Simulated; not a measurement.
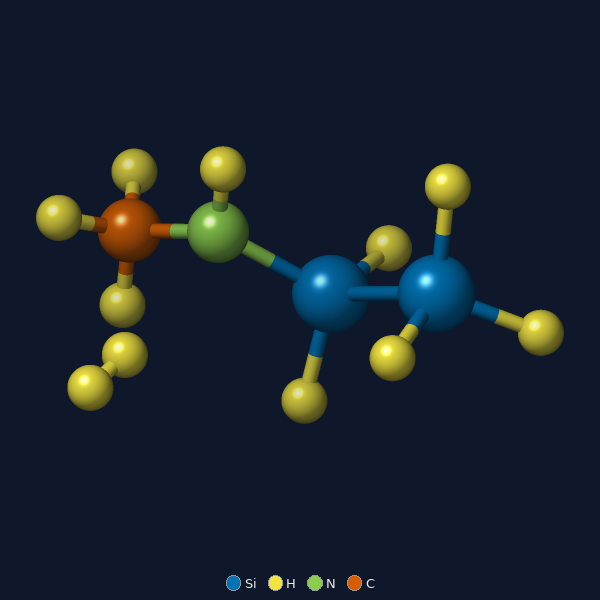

Simulated data, not a measurement (program: the program).

The picture shows a molecular structure as a ball-and-stick model. Every bond is drawn as one stick, whatever its order.

**Count the atoms of each element.**

CH₁₁NSi₂, 15 atoms: 1 carbon, 11 hydrogen, 1 nitrogen and 2 silicon. Judged by distances it falls into 2 fragments: CH9NSi2, H2.

**Which point group does it belong to?**

C1.

**How many bonds of each kind are drawn?**

5 Si–H, 3 C–H, 1 Si–Si, 1 H–H, 1 N–H, 1 N–Si, 1 C–N. Sticks follow a distance rule.

Cost: the PBE0-D4/def2-TZVP run behind this (15 atoms in its input) took 87 s of wall time on 8 threads of Arm Neoverse V1. The host was shared, so the time is rough. The program was a development build.
